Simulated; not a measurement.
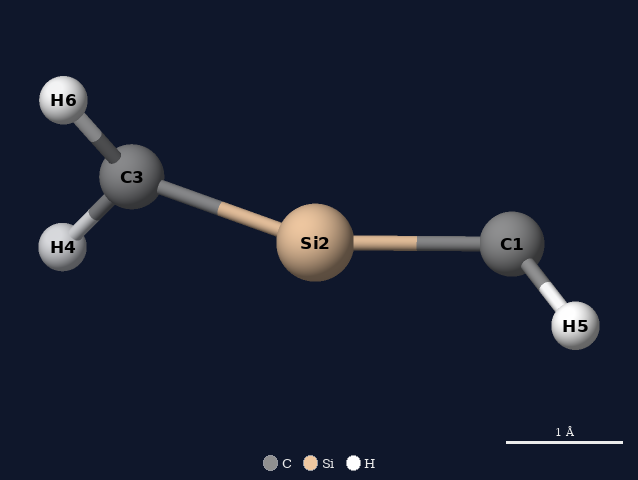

The view is orthographic, and the bar gives the scale. Charge −1, singlet. The computed structure is the end point of a PBE-D4/def2-SVPD optimisation. No frequency run is at hand to confirm it as a minimum.

Reconstruct the coordinates (Å) as seen: x to the right, y up, z towards the viewer, origin at the mean of the atomic positions.

```xyz
6
C2H3Si
C    2.03  -0.18   0.18
Si   0.33  -0.17   0.15
C   -1.25   0.40  -0.37
H   -1.85  -0.21  -1.07
H    2.58  -0.89   0.84
H   -1.84   1.06   0.28
```

The run behind this (6 atoms in its input) needed 14 s of wall time on 2 threads of Arm Neoverse V2. The host was shared, and the program was a development build.
